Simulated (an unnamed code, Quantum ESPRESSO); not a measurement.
# Band line-up of the GaP/ZnS(110) superlattice, 5 + 5 layers, a = 5.37 Å, part 2 of 7

Wanted: the band alignment of the GaP/ZnS(110) superlattice, 5 + 5 layers, a = 5.37 Å.

Quantum ESPRESSO 7.5; plane-wave DFT, LDA, GBRV ultrasoft pseudopotentials; cross-check by the unnamed code with PAW datasets.

So far. Step 3 (Self-consistent run of bulk GaP): The run needed 9 iterations to bring the estimated error under 1e-07 Ry.

## 4. Bands along a path of bulk GaP

The density is frozen and the levels are solved along a path.

a.bands.in

```
&control
  prefix = 'a.bands'
  outdir = './out'
  pseudo_dir = './pseudo'
  calculation = 'bands'
/
&system
  ibrav = 0
  nat = 4
  ntyp = 2
  ecutwfc = 40
  ecutrho = 200
  occupations = 'smearing'
  smearing = 'fd'
  degauss = 0.002
  nbnd = 32
/
&electrons
  conv_thr = 1e-07
  mixing_beta = 0.5
  electron_maxstep = 120
/
ATOMIC_SPECIES
  Ga  69.7230  ga_lda_v1.4.uspp.F.UPF
  P   30.9738  p_lda_v1.5.uspp.F.UPF
CELL_PARAMETERS angstrom
  5.37000000000000 0.00000000000000 0.00000000000000
  0.00000000000000 3.79716341497176 0.00000000000000
  0.00000000000000 0.00000000000000 3.79716341497176
ATOMIC_POSITIONS crystal
  Ga  0.000000000000 0.000000000000 0.000000000000
  P   0.250000000000 0.500000000000 0.000000000000
  Ga  0.500000000000 0.500000000000 0.500000000000
  P   0.750000000000 0.000000000000 0.500000000000
K_POINTS crystal_b
6
  0.0000000000 0.0000000000 0.0000000000 20
  1.0000000000 0.0000000000 0.0000000000 1
  0.0000000000 0.0000000000 0.0000000000 20
  0.5000000000 0.0000000000 0.5000000000 1
  0.0000000000 0.0000000000 0.0000000000 20
  0.0000000000 0.5000000000 0.5000000000 1
```

The run is started by

```sh
cp -r out/a.save out/a.bands.save
cp out/a.xml out/a.bands.xml
OMP_NUM_THREADS=1 mpirun -n 4 pw.x -nk 4 -in a.bands.in > a.bands.out
```

Log:

```text
[banner, memory and clock lines left out]
Program PWSCF v.7.5 starts

          URL

     Atomic positions and unit cell read from directory:
     ./out/a.bands.save/

     Found identity + (  0.5000 -0.5000 -0.5000) symmetry
     This is a supercell, fractional translations are disabled
     Message from routine setup:
     using ibrav=0 with symmetry is DISCOURAGED, use correct ibrav instead

     G-vector sticks info

     bravais-lattice index     =            0
     lattice parameter (alat)  =      10.1478  a.u.
     unit-cell volume          =     522.5038 (a.u.)^3
     number of atoms/cell      =            4
     number of atomic types    =            2
     number of electrons       =        48.00
     number of Kohn-Sham states=           32
     kinetic-energy cutoff     =      40.0000  Ry
     charge density cutoff     =     200.0000  Ry
     Exchange-correlation=  SLA  PZ   NOGX NOGC
                           (   1   1   0   0   0   0   0)

     celldm(1)=  10.147829  celldm(2)=   0.000000  celldm(3)=   0.000000
     celldm(4)=   0.000000  celldm(5)=   0.000000  celldm(6)=   0.000000

     crystal axes: (cart. coord. in units of alat)
               a(1) = (   1.000000   0.000000   0.000000 )
               a(2) = (   0.000000   0.707107   0.000000 )
               a(3) = (   0.000000   0.000000   0.707107 )

     reciprocal axes: (cart. coord. in units 2 pi/alat)
               b(1) = (  1.000000  0.000000  0.000000 )
               b(2) = (  0.000000  1.414214  0.000000 )
               b(3) = (  0.000000  0.000000  1.414214 )

     PseudoPot. # 1 for Ga read from file:
     ./pseudo/ga_lda_v1.4.uspp.F.UPF
     Pseudo is Ultrasoft + core correction, Zval = 19.0
     Generated by new atomic code, or converted to UPF format
     Using radial grid of  871 points,  6 beta functions with:
                l(1) =   0
                l(2) =   0
                l(3) =   1
                l(4) =   1
                l(5) =   2
                l(6) =   2
     Q(r) pseudized with  8 coefficients,  rinner =    1.250   1.250   1.250
                                                       1.250   1.250

     PseudoPot. # 2 for P  read from file:
     ./pseudo/p_lda_v1.5.uspp.F.UPF
     Pseudo is Ultrasoft + core correction, Zval =  5.0
     Generated by new atomic code, or converted to UPF format
     Using radial grid of  903 points,  6 beta functions with:
                l(1) =   0
                l(2) =   0
                l(3) =   1
                l(4) =   1
                l(5) =   2
                l(6) =   2
     Q(r) pseudized with  8 coefficients,  rinner =    1.300   1.300   1.300
                                                       1.300   1.300

     atomic species   valence    mass     pseudopotential
     Ga               19.00    69.72300     Ga( 1.00)
     P                 5.00    30.97380     P ( 1.00)

      8 Sym. Ops. (no inversion) found

   Cartesian axes

     site n.     atom                  positions (alat units)
         1        Ga     tau(   1) = (   0.0000000   0.0000000   0.0000000  )
         2        P      tau(   2) = (   0.2500000   0.3535534   0.0000000  )
         3        Ga     tau(   3) = (   0.5000000   0.3535534   0.3535534  )
         4        P      tau(   4) = (   0.7500000   0.0000000   0.3535534  )

     number of k points=    63  Fermi-Dirac smearing, width (Ry)=  0.0020
                       cart. coord. in units 2pi/alat
        k(    1) = (   0.0000000   0.0000000   0.0000000), wk =   0.0317460
        k(    2) = (   0.0500000   0.0000000   0.0000000), wk =   0.0317460
        k(    3) = (   0.1000000   0.0000000   0.0000000), wk =   0.0317460
        k(    4) = (   0.1500000   0.0000000   0.0000000), wk =   0.0317460
        k(    5) = (   0.2000000   0.0000000   0.0000000), wk =   0.0317460
        k(    6) = (   0.2500000   0.0000000   0.0000000), wk =   0.0317460
        k(    7) = (   0.3000000   0.0000000   0.0000000), wk =   0.0317460
        k(    8) = (   0.3500000   0.0000000   0.0000000), wk =   0.0317460
        k(    9) = (   0.4000000   0.0000000   0.0000000), wk =   0.0317460
        k(   10) = (   0.4500000   0.0000000   0.0000000), wk =   0.0317460
        k(   11) = (   0.5000000   0.0000000   0.0000000), wk =   0.0317460
        k(   12) = (   0.5500000   0.0000000   0.0000000), wk =   0.0317460
        k(   13) = (   0.6000000   0.0000000   0.0000000), wk =   0.0317460
        k(   14) = (   0.6500000   0.0000000   0.0000000), wk =   0.0317460
        k(   15) = (   0.7000000   0.0000000   0.0000000), wk =   0.0317460
        k(   16) = (   0.7500000   0.0000000   0.0000000), wk =   0.0317460
        k(   17) = (   0.8000000   0.0000000   0.0000000), wk =   0.0317460
        k(   18) = (   0.8500000   0.0000000   0.0000000), wk =   0.0317460
        k(   19) = (   0.9000000   0.0000000   0.0000000), wk =   0.0317460
        k(   20) = (   0.9500000   0.0000000   0.0000000), wk =   0.0317460
        k(   21) = (   1.0000000   0.0000000   0.0000000), wk =   0.0317460
        k(   22) = (   0.0000000   0.0000000   0.0000000), wk =   0.0317460
        k(   23) = (   0.0250000   0.0000000   0.0353553), wk =   0.0317460
        k(   24) = (   0.0500000   0.0000000   0.0707107), wk =   0.0317460
        k(   25) = (   0.0750000   0.0000000   0.1060660), wk =   0.0317460
        k(   26) = (   0.1000000   0.0000000   0.1414214), wk =   0.0317460
        k(   27) = (   0.1250000   0.0000000   0.1767767), wk =   0.0317460
        k(   28) = (   0.1500000   0.0000000   0.2121320), wk =   0.0317460
        k(   29) = (   0.1750000   0.0000000   0.2474874), wk =   0.0317460
        k(   30) = (   0.2000000   0.0000000   0.2828427), wk =   0.0317460
        k(   31) = (   0.2250000   0.0000000   0.3181981), wk =   0.0317460
        k(   32) = (   0.2500000   0.0000000   0.3535534), wk =   0.0317460
        k(   33) = (   0.2750000   0.0000000   0.3889087), wk =   0.0317460
        k(   34) = (   0.3000000   0.0000000   0.4242641), wk =   0.0317460
        k(   35) = (   0.3250000   0.0000000   0.4596194), wk =   0.0317460
        k(   36) = (   0.3500000   0.0000000   0.4949747), wk =   0.0317460
        k(   37) = (   0.3750000   0.0000000   0.5303301), wk =   0.0317460
        k(   38) = (   0.4000000   0.0000000   0.5656854), wk =   0.0317460
        k(   39) = (   0.4250000   0.0000000   0.6010408), wk =   0.0317460
        k(   40) = (   0.4500000   0.0000000   0.6363961), wk =   0.0317460
        k(   41) = (   0.4750000   0.0000000   0.6717514), wk =   0.0317460
        k(   42) = (   0.5000000   0.0000000   0.7071068), wk =   0.0317460
        k(   43) = (   0.0000000   0.0000000   0.0000000), wk =   0.0317460
[...]
9.7246   9.7839  12.6731  12.7033  12.7033  12.7297  16.2114  16.2439

          k = 0.5000 0.0000 0.7071 (  2208 PWs)   bands (ev):

   -85.6643 -85.6641 -85.6641 -85.6631 -85.6629 -85.6629  -6.7015  -6.7011
    -6.5774  -6.5771  -6.5767  -6.5765  -6.4826  -6.4824  -6.4816  -6.4815
    -2.5440  -2.5440   1.1070   1.1071   6.8876   6.8876   6.8877   6.8878
     9.7193   9.7194  12.6991  12.6992  12.6992  12.6993  16.2115  16.2115

          k = 0.0000 0.0000 0.0000 (  2245 PWs)   bands (ev):

   -85.6647 -85.6644 -85.6644 -85.6635 -85.6630 -85.6630  -6.7395  -6.6057
    -6.6057  -6.6056  -6.5346  -6.5296  -6.5296  -6.4906  -6.4905  -6.4650
    -4.7857  -1.5615   1.0154   5.2174   5.2174   8.0844   8.0847   8.0847
     9.4928   9.7165  10.0574  11.8600  11.8600  11.8600  16.7689  17.8756

          k = 0.0000 0.0354 0.0354 (  2233 PWs)   bands (ev):

   -85.6646 -85.6643 -85.6642 -85.6634 -85.6630 -85.6630  -6.7391  -6.6069
    -6.6052  -6.6051  -6.5348  -6.5303  -6.5291  -6.4907  -6.4904  -6.4653
    -4.7740  -1.5588   1.0201   5.1886   5.1916   7.9770   8.0479   8.0482
     9.5476   9.7718  10.1611  11.8252  11.9086  11.9086  16.8299  17.7479

          k = 0.0000 0.0707 0.0707 (  2231 PWs)   bands (ev):

   -85.6646 -85.6643 -85.6642 -85.6633 -85.6631 -85.6630  -6.7377  -6.6104
    -6.6038  -6.6037  -6.5352  -6.5324  -6.5277  -6.4912  -6.4899  -6.4661
    -4.7391  -1.5511   1.0340   5.1074   5.1191   7.7042   7.9440   7.9443
     9.7071   9.9327  10.4192  11.7279  12.0486  12.0486  17.0041  17.4245

          k = 0.0000 0.1061 0.1061 (  2239 PWs)   bands (ev):

   -85.6646 -85.6644 -85.6642 -85.6634 -85.6632 -85.6630  -6.7355  -6.6161
    -6.6017  -6.6016  -6.5356  -6.5356  -6.5257  -6.4922  -6.4892  -6.4674
    -4.6813  -1.5389   1.0562   4.9869   5.0126   7.3439   7.7869   7.7872
     9.9588  10.1865  10.7413  11.5896  12.2659  12.2659  16.9720  17.3098

          k = 0.0000 0.1414 0.1414 (  2251 PWs)   bands (ev):

   -85.6646 -85.6645 -85.6644 -85.6634 -85.6633 -85.6631  -6.7327  -6.6236
    -6.5988  -6.5986  -6.5398  -6.5359  -6.5232  -6.4937  -6.4881  -6.4692
    -4.6009  -1.5234   1.0851   4.8437   4.8874   6.9415   7.5930   7.5933
    10.2869  10.5172  11.0259  11.4737  12.5437  12.5438  16.5278  17.2201

          k = 0.0000 0.1768 0.1768 (  2248 PWs)   bands (ev):

   -85.6646 -85.6645 -85.6643 -85.6634 -85.6632 -85.6631  -6.7293  -6.6324
    -6.5950  -6.5949  -6.5446  -6.5362  -6.5204  -6.4955  -6.4868  -6.4713
    -4.4985  -1.5060   1.1184   4.6937   4.7584   6.5182   7.3770   7.3772
    10.6759  10.9093  11.0404  11.5894  12.8675  12.8675  16.1070  16.6380

          k = 0.0000 0.2121 0.2121 (  2248 PWs)   bands (ev):

   -85.6647 -85.6644 -85.6644 -85.6635 -85.6632 -85.6631  -6.7259  -6.6422
    -6.5907  -6.5906  -6.5495  -6.5364  -6.5175  -6.4978  -6.4854  -6.4737
    -4.3748  -1.4884   1.1533   4.5510   4.6377   6.0844   7.1502   7.1504
    10.8642  11.1115  11.3492  11.8311  13.2255  13.2256  15.7656  16.0426

          k = 0.0000 0.2475 0.2475 (  2252 PWs)   bands (ev):

   -85.6647 -85.6645 -85.6644 -85.6635 -85.6632 -85.6631  -6.7226  -6.6525
    -6.5857  -6.5856  -6.5542  -6.5365  -6.5145  -6.5005  -6.4837  -6.4761
    -4.2304  -1.4724   1.1863   4.4270   4.5347   5.6452   6.9211   6.9213
    10.6583  11.5785  11.8236  12.0027  13.6093  13.6094  15.4473  15.4904

          k = 0.0000 0.2828 0.2828 (  2228 PWs)   bands (ev):

   -85.6645 -85.6643 -85.6642 -85.6633 -85.6631 -85.6630  -6.7198  -6.6630
    -6.5803  -6.5802  -6.5579  -6.5366  -6.5118  -6.5035  -6.4818  -6.4783
    -4.0661  -1.4595   1.2135   4.3312   4.4565   5.2038   6.6958   6.6961
    10.4532  12.0433  12.0538  12.3152  14.0128  14.0129  14.8695  14.9025

          k = 0.0000 0.3182 0.3182 (  2238 PWs)   bands (ev):

   -85.6645 -85.6644 -85.6643 -85.6633 -85.6632 -85.6630  -6.7180  -6.6735
    -6.5746  -6.5745  -6.5605  -6.5367  -6.5100  -6.5068  -6.4800  -6.4798
    -3.8827  -1.4512   1.2316   4.2706   4.4076   4.7623   6.4788   6.4790
    10.2586  11.9461  12.4810  12.7817  14.3513  14.4074  14.4316  14.4316

          k = 0.0000 0.3536 0.3536 (  2242 PWs)   bands (ev):

   -85.6646 -85.6644 -85.6643 -85.6634 -85.6632 -85.6630  -6.7174  -6.6837
    -6.5687  -6.5686  -6.5613  -6.5367  -6.5103  -6.5093  -6.4806  -6.4779
    -3.6815  -1.4483   1.2379   4.2499   4.3223   4.3910   6.2734   6.2737
    10.0796  11.7460  12.6865  13.0348  14.0810  14.1792  14.8623  14.8624

          k = 0.0000 0.3889 0.3889 (  2230 PWs)   bands (ev):

   -85.6645 -85.6643 -85.6642 -85.6633 -85.6631 -85.6629  -6.7180  -6.6934
    -6.5627  -6.5626  -6.5603  -6.5366  -6.5139  -6.5099  -6.4800  -6.4759
    -3.4635  -1.4512   1.2316   3.8859   4.2706   4.4076   6.0822   6.0824
     9.9195  11.4892  12.4811  12.7817  14.3514  14.4073  15.3028  15.3029

          k = 0.0000 0.4243 0.4243 (  2212 PWs)   bands (ev):

   -85.6644 -85.6642 -85.6641 -85.6631 -85.6630 -85.6628  -6.7199  -6.7025
    -6.5581  -6.5567  -6.5565  -6.5366  -6.5174  -6.5118  -6.4784  -6.4739
    -3.2306  -1.4595   1.2136   3.4551   4.3311   4.4565   5.9071   5.9073
     9.7806  11.2108  12.0539  12.3151  14.8696  14.9024  15.7512  15.7512

          k = 0.0000 0.4596 0.4596 (  2232 PWs)   bands (ev):

   -85.6644 -85.6644 -85.6643 -85.6632 -85.6631 -85.6631  -6.7226  -6.7108
    -6.5542  -6.5512  -6.5510  -6.5365  -6.5209  -6.5144  -6.4762  -6.4721
    -2.9849  -1.4724   1.1863   3.0328   4.4269   4.5347   5.7495   5.7498
     9.6645  10.9332  11.5786  11.8235  15.4474  15.4903  16.2055  16.2056

          k = 0.0000 0.4950 0.4950 (  2232 PWs)   bands (ev):

   -85.6644 -85.6644 -85.6643 -85.6632 -85.6631 -85.6631  -6.7259  -6.7182
    -6.5495  -6.5459  -6.5458  -6.5363  -6.5242  -6.5174  -6.4738  -6.4704
    -2.7298  -1.4885   1.1534   2.6227   4.5509   4.6377   5.6109   5.6111
     9.5724  10.6694  11.1116  11.3492  16.0426  16.1134  16.6640  16.6641

          k = 0.0000 0.5303 0.5303 (  2224 PWs)   bands (ev):

   -85.6644 -85.6644 -85.6642 -85.6632 -85.6631 -85.6629  -6.7294  -6.7246
    -6.5446  -6.5412  -6.5410  -6.5361  -6.5270  -6.5204  -6.4714  -6.4689
    -2.4699  -1.5061   1.1185   2.2304   4.6936   4.7584   5.4921   5.4923
     9.5052  10.4273  10.6760  10.9093  16.6381  16.7457  17.1235  17.1236

          k = 0.0000 0.5657 0.5657 (  2226 PWs)   bands (ev):

   -85.6644 -85.6644 -85.6642 -85.6631 -85.6631 -85.6630  -6.7328  -6.7299
    -6.5398  -6.5372  -6.5370  -6.5359  -6.5296  -6.5232  -6.4693  -6.4675
    -2.2129  -1.5234   1.0852   1.8639   4.8436   4.8874   5.3939   5.3941
     9.4634  10.2116  10.2870  10.5172  17.2202  17.3649  17.5786  17.5787

          k = 0.0000 0.6010 0.6010 (  2234 PWs)   bands (ev):

   -85.6644 -85.6644 -85.6643 -85.6632 -85.6631 -85.6631  -6.7356  -6.7341
    -6.5357  -6.5355  -6.5340  -6.5337  -6.5317  -6.5257  -6.4676  -6.4665
    -1.9705  -1.5389   1.0563   1.5358   4.9867   5.0126   5.3169   5.3171
     9.4467   9.9589  10.0257  10.1865  17.7729  17.9401  18.0185  18.0185

          k = 0.0000 0.6364 0.6364 (  2238 PWs)   bands (ev):

   -85.6645 -85.6644 -85.6643 -85.6633 -85.6631 -85.6631  -6.7378  -6.7372
    -6.5351  -6.5332  -6.5326  -6.5316  -6.5312  -6.5277  -6.4664  -6.4656
    -1.7620  -1.5511   1.0342   1.2656   5.1072   5.1191   5.2616   5.2618
     9.4534   9.7072   9.8731   9.9327  18.2722  18.4194  18.4194  18.4217

          k = 0.0000 0.6718 0.6718 (  2220 PWs)   bands (ev):

   -85.6644 -85.6643 -85.6642 -85.6631 -85.6630 -85.6630  -6.7392  -6.7390
    -6.5348  -6.5341  -6.5306  -6.5301  -6.5295  -6.5291  -6.4656  -6.4651
    -1.6153  -1.5589   1.0202   1.0817   5.1884   5.1916   5.2283   5.2285
     9.4767   9.5477   9.7620   9.7718  18.6723  18.7289  18.7290  18.7425

          k = 0.0000 0.7071 0.7071 (  2212 PWs)   bands (ev):

   -85.6643 -85.6643 -85.6642 -85.6630 -85.6630 -85.6630  -6.7396  -6.7396
    -6.5347  -6.5342  -6.5300  -6.5296  -6.5296  -6.5289  -6.4654  -6.4649
    -1.5615  -1.5615   1.0154   1.0156   5.2172   5.2172   5.2173   5.2174
     9.4929   9.4929   9.7165   9.7165  18.8531  18.8531  18.8531  18.8532

     XML data file, pseudopotentials, collected wavefunctions

```

This step gave:

```
valence top, on the run's zero       : 8.085 eV
conduction bottom, on the run's zero : 9.447 eV
gap by band count                    : 1.362 eV
```

Band numbers count within the set of bands kept for display; the cell holds two formula units, so the X point along 001 folds onto the zone centre. The electronic bands at the labelled points (eV, zero at the Fermi level, which the smearing puts inside the gap; v1 is the highest filled band, c1 the lowest empty one):

```csv
point,v4,v3,v2,v1,c1,c2,c3,c4
L,-1.98,-1.98,-1.98,-1.98,0.85,0.85,3.83,3.83
Γ,-3.65,-0.78,-0.78,-0.78,0.63,0.85,1.19,2.99
X,-3.65,-3.65,-3.65,-3.65,0.63,0.63,0.85,0.85
```

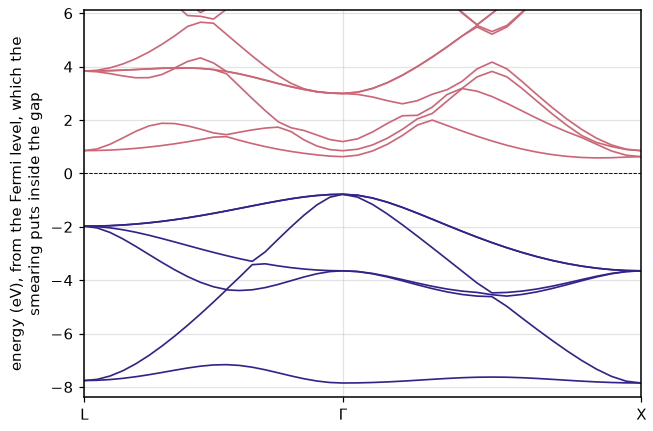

Electronic bands along the path; lines of filled and empty bands in two colours.

## 5. Electrostatic potential of bulk GaP

plot_num = 11 writes the bare and Hartree potential, whose mean serves as the common reference.

a.pot.in

```
&inputpp
  prefix = 'a'
  outdir = './out'
  filplot = 'a.pot.dat'
  plot_num = 11
/
```

The run is started by

```sh
OMP_NUM_THREADS=1 mpirun -n 4 pp.x -in a.pot.in > a.pot.out
```

Log:

```text
[banner, memory and clock lines left out]
Program POST-PROC v.7.5 starts

          URL

     ./out/a.save/

     IMPORTANT: XC functional enforced from input :
     Exchange-correlation= PZ
                           (   1   1   0   0   0   0   0)
     Any further DFT definition will be discarded
     Please, verify this is what you really want

     Check: negative core charge=   -0.000001

     Calling punch_plot, plot_num =  11
     Writing data to file  a.pot.dat
     Message from routine chdens:
     namelist plot not found or invalid, exiting
```

Electrostatic potential energy of an electron; zero at the Fermi level, which the smearing puts inside the gap. The potential energy, planar mean by z:

```csv
z (Å),"potential energy, planar mean (eV)"
0.0,-10.9
0.5,-5.19
1.0,-1.00
1.5,-6.92
2.0,-10.6
2.5,-3.57
3.0,-1.44
3.5,-8.51
```

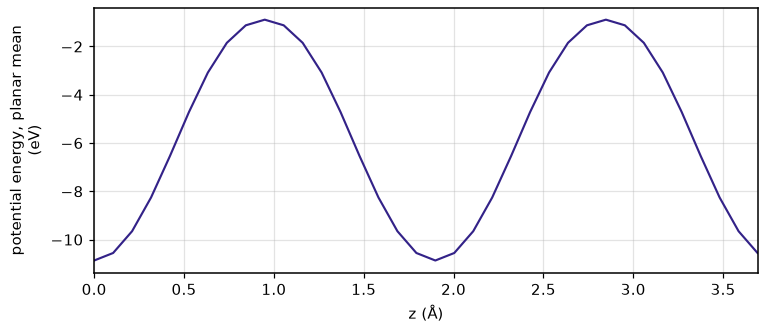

Potential energy, planar mean against z.

## 6. Planar and running averages of bulk GaP

average.x takes the planar mean and smooths it over a window of one repeat.

a.avg.in

```
1
a.pot.dat
1.0
40
3
7.1755989047
```

The run is started by

```sh
OMP_NUM_THREADS=1 average.x < a.avg.in > a.avg.out
```

Log:

```text
[banner, memory and clock lines left out]
Program AVERAGE v.7.5 starts

          URL

     Reading header from file  a.pot.dat
     Reading data from file  a.pot.dat
     Output written to file avg.dat

[...]
```

Numbers from this step:

- average.x's running mean over the crystal, on the run's own zero: 3.127 eV
- mean potential by an exact Fourier window over the crystal, on the run's own zero: 3.127 eV

Electrostatic potential energy of an electron; zero at the Fermi level, which the smearing puts inside the gap; window 3.7972 Å. Table of potential energy, running mean by z:

```csv
z (Å),"potential energy, running mean (eV)"
0.00,-5.61
0.19,-5.63
0.47,-5.74
0.66,-5.82
0.85,-5.86
1.04,-5.86
1.33,-5.78
1.52,-5.70
1.71,-5.63
1.99,-5.61
2.18,-5.66
2.37,-5.74
2.66,-5.84
2.85,-5.86
3.04,-5.84
3.23,-5.78
3.51,-5.66
3.70,-5.61
```

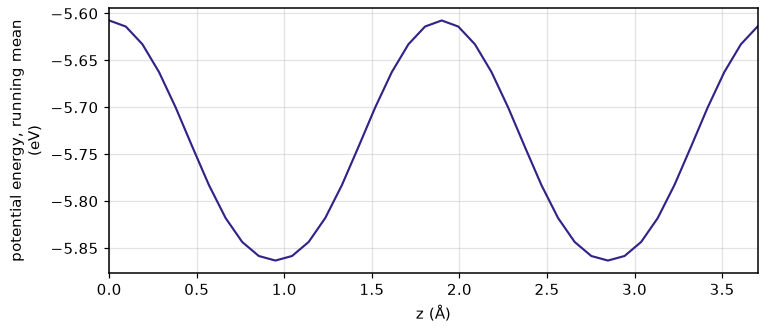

Potential energy, running mean against z.

In a crystal the running mean should be flat; that of average.x keeps a ripple of 0.26 eV. The line-up therefore uses an exact Fourier window on the same potential.

[end of part 2 of 7]

[Logs are printed without paths, hosts, clocks, repeated set-up lines and the standing remarks that a program may print on its own settings, such as how far it seeks lower states.]

[Hosts, paths, dates, database ids (printed as entryN), source tags and the programs' standing remarks are cut or masked in the printed files.]

[Maps of the electrostatic potential energy from the unnamed code leave out the sawtooth potential of an applied field or a dipole correction, so their vacuum need not be flat; planar profiles and work functions include it.]
